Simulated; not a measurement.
## Nudged elastic band of ZnH₃ClO

ZnH₃ClO, computed with RKS B3LYP-D4/def2-TZVP.

It belongs to a series of runs on one base structure; here: band between the two ends.

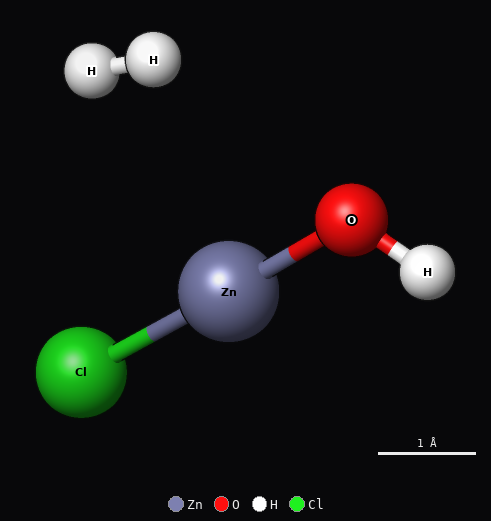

Figure 1. The structure as given in the input (ball-and-stick view, seen at a tilt). Sticks mark near contacts.

The input:
```yaml
crystal:
  periodic: [false, false, false]
  atoms:
    - { symbol: Zn, position_ang: [-0.297678, -0.088543, 0.201201] }
    - { symbol: O, position_ang: [-0.461895, -0.140479, 1.974514] }
    - { symbol: H, position_ang: [-1.331479, -0.38664, 2.303544] }
    - { symbol: Cl, position_ang: [-0.062316, -0.015828, -1.886164] }
    - { symbol: H, position_ang: [2.277948, 0.632592, 0.610986] }
    - { symbol: H, position_ang: [2.001519, 0.549699, 1.300818] }
basis:
  gaussian: { orbitals: def2-TZVP }
hamiltonian:
  xc: b3lyp
  dispersion: d4
neb:
  order_check: false
  images: 9
  f_tol: 0.05
  max_iterations: 60
  final_atoms:
    - { symbol: Zn, position_ang: [0.95297913, 0.39856328, -0.23472167] }
    - { symbol: O, position_ang: [0.02304217, 0.14604382, 1.78711935] }
    - { symbol: H, position_ang: [-0.78813555, -0.34822439, 1.6044448] }
    - { symbol: Cl, position_ang: [-0.88035338, -0.3556527, -1.12683703] }
    - { symbol: H, position_ang: [2.38546775, 0.93046587, -0.1041797] }
    - { symbol: H, position_ang: [0.43309888, -0.22039487, 2.57907326] }
  initial_path:
    images:
      - { positions_ang: [[-0.297678, -0.088543, 0.201201], [-0.461895, -0.140479, 1.974514], [-1.331479, -0.38664, 2.303544], [-0.062316, -0.015828, -1.886164], [2.277948, 0.632592, 0.610986], [2.001519, 0.549699, 1.300818]] }
      - { positions_ang: [[-0.23526376, -0.06990398, 0.15952575], [-0.37485297, -0.11389615, 2.00609031], [-1.25373238, -0.36730198, 2.33290783], [-0.03837465, -0.00917444, -1.95827641], [2.16529605, 0.59981741, 0.61237622], [1.8630267, 0.51126014, 1.35227531]] }
      - { positions_ang: [[-0.17284952, -0.05126496, 0.11785049], [-0.28781093, -0.0873133, 2.03766662], [-1.17598576, -0.34796396, 2.36227166], [-0.0144333, -0.00252087, -2.03038882], [2.05264411, 0.56704282, 0.61376644], [1.72453439, 0.47282128, 1.40373261]] }
      - { positions_ang: [[-0.11043528, -0.03262594, 0.07617524], [-0.2007689, -0.06073045, 2.06924293], [-1.09823913, -0.32862594, 2.39163548], [0.00950806, 0.00413269, -2.10250123], [1.93999216, 0.53426824, 0.61515666], [1.58604209, 0.43438241, 1.45518992]] }
      - { positions_ang: [[-0.04802104, -0.01398693, 0.03449998], [-0.11372686, -0.03414761, 2.10081925], [-1.02049251, -0.30928793, 2.42099931], [0.03344941, 0.01078626, -2.17461364], [1.82734022, 0.50149365, 0.61654688], [1.44754979, 0.39594355, 1.50664722]] }
      - { positions_ang: [[0.0143932, 0.00465209, -0.00717527], [-0.02668483, -0.00756476, 2.13239556], [-0.94274589, -0.28994991, 2.45036314], [0.05739076, 0.01743982, -2.24672605], [1.71468827, 0.46871906, 0.6179371], [1.30905748, 0.35750469, 1.55810453]] }
      - { positions_ang: [[0.20211038, 0.08343433, -0.05268455], [-0.01673943, 0.02315696, 2.06334032], [-0.91182382, -0.3016048, 2.28117947], [-0.13015807, -0.05717868, -2.02274825], [1.84884417, 0.56106842, 0.47351374], [1.13386576, 0.24192478, 1.76229827]] }
      - { positions_ang: [[0.38982757, 0.16221657, -0.09819383], [-0.00679403, 0.05387867, 1.99428507], [-0.88090175, -0.3132597, 2.1119958], [-0.31770689, -0.13179719, -1.79877044], [1.98300007, 0.65341778, 0.32909038], [0.95867404, 0.12634486, 1.96649202]] }
      - { positions_ang: [[0.57754476, 0.2409988, -0.14370311], [0.00315137, 0.08460039, 1.92522983], [-0.84997968, -0.3249146, 1.94281213], [-0.50525572, -0.20641569, -1.57479264], [2.11715596, 0.74576715, 0.18466702], [0.78348232, 0.01076495, 2.17068576]] }
      - { positions_ang: [[0.76526194, 0.31978104, -0.18921239], [0.01309677, 0.11532211, 1.85617459], [-0.81905761, -0.3365695, 1.77362847], [-0.69280455, -0.28103419, -1.35081484], [2.25131186, 0.83811651, 0.04024366], [0.6082906, -0.10481496, 2.37487951]] }
      - { positions_ang: [[0.95297913, 0.39856328, -0.23472167], [0.02304217, 0.14604382, 1.78711935], [-0.78813555, -0.34822439, 1.6044448], [-0.88035338, -0.3556527, -1.12683703], [2.38546775, 0.93046587, -0.1041797], [0.43309888, -0.22039487, 2.57907326]] }
```

Run on 4 threads of Arm Neoverse V1, 24 GiB of memory available, shared host.

Launched with:
```bash
dft run input.yaml --threads 4 --pin off --max-ram 5120MiB --backend cpu --events-out ev --progress --plain --runs-dir out
```

The program's output:
```
Engine: dft, aarch64-unknown-linux-gnu
Functional definition: B3LYP
  parameter a0 = 0.2
  parameter ax = 0.72
  parameter ac = 0.81
  exchange = (1 - a0 - ax)*slater_x + ax*b88_x + a0*exact_x
  correlation = (1 - ac)*vwn_rpa_c + ac*lyp_c
1071 factors; their error is unknown
mean field evaluation 1: about -63034.4726 eV, gradient 7.5e1 eV
mean field evaluation 2: about -62969.6470 eV, gradient 1.9e2 eV
mean field evaluation 4: about -63042.3044 eV, gradient 2.3e1 eV
mean field evaluation 8: about -63042.9241 eV, gradient 6.7e-2 eV
mean field evaluation 16: about -63043.0176 eV, gradient 6.3e-5 eV
mean field -63043.01761625 eV, -2316.7881653051 hartree, gradient 6.3e-5 eV, S^2 0.000000; 0 other end points of the search recorded, 0 dependent functions left out
the calculation of the forces begins
reference -63043.01786822 eV, -2316.7881745649 hartree; 29, 29 occupied and 105, 105 virtual orbitals, 1071 factors
1071 factors; their error is unknown
mean field evaluation 32: about -63043.3651 eV, gradient 7.3e-5 eV
mean field -63043.36514125 eV, -2316.8009366132 hartree, gradient 7.3e-5 eV, S^2 0.000000; 0 other end points of the search recorded, 0 dependent functions left out
[... from here on the field's lines of each further geometry are left out, up to the last ...]
NEB iter   1: max|band force component| = 1.133e1 eV/Å  barrier→ = 2.3311 eV  barrier← = 2.6944 eV  Δτ_max = 0.2000 Å  (308 SCF iters)
NEB iter   2: max|band force component| = 2.594e0 eV/Å  barrier→ = 1.4734 eV  barrier← = 1.8367 eV  Δτ_max = 0.2000 Å  (317 SCF iters)
NEB iter   3: max|band force component| = 1.788e0 eV/Å  barrier→ = 1.1395 eV  barrier← = 1.5028 eV  Δτ_max = 0.2000 Å  (309 SCF iters)
NEB iter   4: max|band force component| = 2.108e0 eV/Å  barrier→ = 1.0919 eV  barrier← = 1.4552 eV  Δτ_max = 0.1010 Å  (308 SCF iters)
NEB iter   5: max|band force component| = 1.551e0 eV/Å  barrier→ = 1.0182 eV  barrier← = 1.3815 eV  Δτ_max = 0.1012 Å  (279 SCF iters)
NEB iter   6: max|band force component| = 1.168e0 eV/Å  barrier→ = 1.0566 eV  barrier← = 1.4199 eV  Δτ_max = 0.1000 Å  (287 SCF iters)
NEB iter   7: max|band force component| = 9.487e-1 eV/Å  barrier→ = 1.0513 eV  barrier← = 1.4146 eV  Δτ_max = 0.0758 Å  (279 SCF iters)
NEB iter   8: max|band force component| = 5.536e-1 eV/Å  barrier→ = 1.0217 eV  barrier← = 1.3850 eV  CI = image 4  Δτ_max = 0.0983 Å  (279 SCF iters)
NEB iter   9: max|band force component| = 3.003e-1 eV/Å  barrier→ = 1.0369 eV  barrier← = 1.4002 eV  CI = image 4  Δτ_max = 0.0971 Å  (277 SCF iters)
NEB iter  10: max|band force component| = 3.654e-1 eV/Å  barrier→ = 1.0324 eV  barrier← = 1.3956 eV  CI = image 4  Δτ_max = 0.0346 Å  (282 SCF iters)
NEB iter  11: max|band force component| = 2.381e-1 eV/Å  barrier→ = 1.0302 eV  barrier← = 1.3935 eV  CI = image 4  Δτ_max = 0.0234 Å  (279 SCF iters)
NEB iter  12: max|band force component| = 8.710e-2 eV/Å  barrier→ = 1.0292 eV  barrier← = 1.3925 eV  CI = image 4  Δτ_max = 0.0131 Å  (292 SCF iters)
the calculation of the forces begins
reference -63043.34960020 eV, -2316.8003654902 hartree; 29, 29 occupied and 105, 105 virtual orbitals, 1071 factors
1071 factors; their error is unknown
mean field evaluation 1152: about -63041.9800 eV, gradient 3.3e-4 eV
mean field -63041.97998049 eV, -2316.7500328944 hartree, gradient 6.2e-5 eV, S^2 0.000000; 1 other end points of the search recorded, 0 dependent functions left out
the calculation of the forces begins
reference -63041.98022061 eV, -2316.7500417185 hartree; 29, 29 occupied and 105, 105 virtual orbitals, 1071 factors
NEB iter  13: max|band force component| = 3.429e-2 eV/Å  barrier→ = 1.0290 eV  barrier← = 1.3923 eV  CI = image 4  Δτ_max = 0.0000 Å  (651 SCF iters)
```

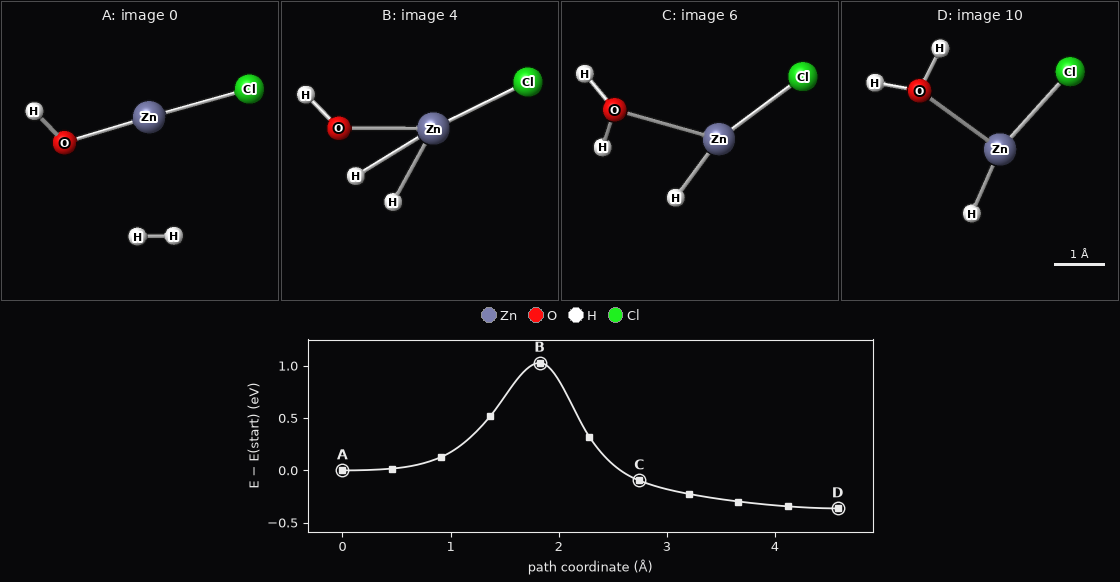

Figure 2. Images of the last band (counted from 0; ball-and-stick, seen at a tilt) above the energy along the path; the line is a cubic interpolation that uses the forces. The highest image is number 4, 1.029 eV above the start and 1.392 eV above the end (the climbing image); the end lies 0.363 eV below the start. The path is 4.58 Å long. The band converged in 13 iterations.

```
Total energy: -63042.12543824 eV, -2316.7553783679 hartree
Atom 0 at     0.309851     0.152991    -0.082204 Å, force    -0.001268    -0.003955    -0.005502 eV/Å
Atom 1 at    -0.186486     0.227700     1.807480 Å, force    -0.022427     0.015116    -0.006985 eV/Å
Atom 2 at    -0.646699    -0.432801     2.339034 Å, force     0.005894    -0.008042    -0.002822 eV/Å
Atom 3 at    -0.254227    -0.109152    -2.111107 Å, force    -0.001196     0.000735     0.006081 eV/Å
Atom 4 at     1.818062     0.422386     0.942489 Å, force    -0.004482     0.000548    -0.000624 eV/Å
Atom 5 at     1.085598     0.289677     1.609206 Å, force     0.023480    -0.004402     0.009853 eV/Å
Dipole moment:     0.030906    -0.188990     0.488996 e Å
this run last wrote the band of iteration 13 to [file]
```

The last band as extended XYZ (Å, eV, eV/Å):
```
6
Properties=species:S:1:pos:R:3:forces:R:3 image=0 energy=-63043.15417
Zn   -0.2977   -0.0885    0.2012   -0.0027  -0.0011   0.0067
O    -0.4619   -0.1405    1.9745    0.0068   0.0019  -0.0072
H    -1.3315   -0.3866    2.3035   -0.0058  -0.0016   0.0015
Cl   -0.0623   -0.0158   -1.8862   -0.0010  -0.0001  -0.0047
H     2.2779    0.6326    0.6110   -0.0104  -0.0034   0.0189
H     2.0015    0.5497    1.3008    0.0132   0.0042  -0.0152
6
Properties=species:S:1:pos:R:3:forces:R:3 image=1 energy=-63043.13679
Zn   -0.3145   -0.0357    0.1088   -0.0243  -0.0133   0.0076
O    -0.4095    0.0436    1.8873   -0.0117  -0.0271   0.0131
H    -1.1085   -0.4714    2.2996   -0.0553   0.0058  -0.0033
Cl   -0.1719   -0.0710   -1.9871    0.0063   0.0042   0.0108
H     2.2766    0.5960    0.7944    0.0352   0.0164  -0.0202
H     1.8538    0.4894    1.4018    0.0497   0.0140  -0.0079
6
Properties=species:S:1:pos:R:3:forces:R:3 image=2 energy=-63043.02618
Zn   -0.1954    0.0286    0.0585   -0.2576  -0.0694   0.0460
O    -0.3692    0.1772    1.8366   -0.0983  -0.0207   0.0354
H    -0.8677   -0.4985    2.3016   -0.1604  -0.0358  -0.0304
Cl   -0.1819   -0.0861   -2.0424    0.0686   0.0147   0.0359
H     2.1205    0.5131    0.8990    0.2017   0.0507  -0.0470
H     1.6198    0.4164    1.4517    0.2460   0.0606  -0.0399
6
Properties=species:S:1:pos:R:3:forces:R:3 image=3 energy=-63042.63356
Zn    0.0575    0.0918    0.0056   -0.6845  -0.1790   0.2361
O    -0.2833    0.2137    1.8087   -0.3047  -0.0220  -0.0127
H    -0.7362   -0.4648    2.3122   -0.3072  -0.0837  -0.1081
Cl   -0.2204   -0.0961   -2.0833    0.1761   0.0409   0.0679
H     1.9326    0.4545    0.9580    0.3142   0.0722   0.0923
H     1.3760    0.3517    1.5037    0.8061   0.1716  -0.2754
6
Properties=species:S:1:pos:R:3:forces:R:3 image=4 energy=-63042.12520
Zn    0.3099    0.1530   -0.0822   -0.0013  -0.0040  -0.0055
O    -0.1865    0.2277    1.8075   -0.0224   0.0151  -0.0070
H    -0.6467   -0.4328    2.3390    0.0059  -0.0080  -0.0028
Cl   -0.2542   -0.1092   -2.1111   -0.0012   0.0007   0.0061
H     1.8181    0.4224    0.9425   -0.0045   0.0005  -0.0006
H     1.0856    0.2897    1.6092    0.0235  -0.0044   0.0099
6
Properties=species:S:1:pos:R:3:forces:R:3 image=5 energy=-63042.83438
Zn    0.5409    0.1925   -0.1800    0.8062   0.1322  -0.3631
O    -0.1870    0.2547    1.8322    0.0616   0.1340   0.0815
H    -0.5959   -0.4465    2.3547    0.2207  -0.0379   0.0895
Cl   -0.2944   -0.1187   -2.1119   -0.2178  -0.0290   0.0250
H     1.8383    0.4254    0.7859    0.1050  -0.0078  -0.6069
H     0.8241    0.2434    1.8241   -0.9757  -0.1915   0.7740
6
Properties=species:S:1:pos:R:3:forces:R:3 image=6 energy=-63043.25024
Zn    0.7332    0.2256   -0.2985    0.2094   0.0253  -0.1041
O    -0.2181    0.2101    1.8251   -0.0411  -0.0311  -0.0195
H    -0.6289   -0.4860    2.3512   -0.0689  -0.0172  -0.0178
Cl   -0.4559   -0.1322   -2.0308   -0.1131  -0.0168   0.0637
H     1.9755    0.4872    0.5939    0.1323   0.0397  -0.1609
H     0.7203    0.2461    2.0640   -0.1186   0.0000   0.2386
6
Properties=species:S:1:pos:R:3:forces:R:3 image=7 energy=-63043.37872
Zn    0.8095    0.2534   -0.3243    0.0487   0.0086  -0.0100
O    -0.1516    0.1596    1.7801    0.0144  -0.0181  -0.0266
H    -0.7023   -0.4945    2.2267   -0.0539   0.0022  -0.0652
Cl   -0.6429   -0.1653   -1.8399   -0.0422  -0.0163   0.0759
H     2.1365    0.5740    0.3914    0.0706   0.0314  -0.0689
H     0.6769    0.2235    2.2710   -0.0376  -0.0079   0.0948
6
Properties=species:S:1:pos:R:3:forces:R:3 image=8 energy=-63043.45144
Zn    0.8624    0.2973   -0.3066    0.0229   0.0090   0.0116
O    -0.0762    0.1358    1.7528    0.0089  -0.0063  -0.0140
H    -0.7640   -0.4812    2.0299   -0.0247   0.0139  -0.0611
Cl   -0.7702   -0.2109   -1.6083   -0.0226  -0.0175   0.0571
H     2.2606    0.6765    0.2108    0.0376   0.0215  -0.0417
H     0.6135    0.1333    2.4264   -0.0221  -0.0206   0.0481
6
Properties=species:S:1:pos:R:3:forces:R:3 image=9 energy=-63043.49805
Zn    0.9058    0.3613   -0.2749    0.0124   0.0053   0.0065
O    -0.0133    0.1195    1.7536    0.0074   0.0033  -0.0021
H    -0.7862   -0.4556    1.8108   -0.0099   0.0128  -0.0370
Cl   -0.8492   -0.2696   -1.3640   -0.0081  -0.0128   0.0375
H     2.3362    0.8196    0.0449    0.0164   0.0138  -0.0239
H     0.5328   -0.0244    2.5344   -0.0182  -0.0224   0.0189
6
Properties=species:S:1:pos:R:3:forces:R:3 image=10 energy=-63043.51746
Zn    0.9530    0.3986   -0.2347   -0.0038  -0.0013  -0.0012
O     0.0230    0.1460    1.7871    0.0274   0.0080   0.0205
H    -0.7881   -0.3482    1.6044   -0.0168  -0.0118  -0.0065
Cl   -0.8804   -0.3557   -1.1268    0.0030   0.0008   0.0013
H     2.3855    0.9305   -0.1042   -0.0019  -0.0011   0.0011
H     0.4331   -0.2204    2.5791   -0.0078   0.0054  -0.0151
```

Key numbers:

| quantity | value |
| --- | --- |
| outcome | converged |
| highest image above the start | 1.029 eV |
| highest image above the end | 1.392 eV |
| wall time | 3.4 min (CPU time 13 min) |
| peak memory | 0.34 GiB |

Remarks:

Whether the highest image is a saddle point, and of what order, was not checked.
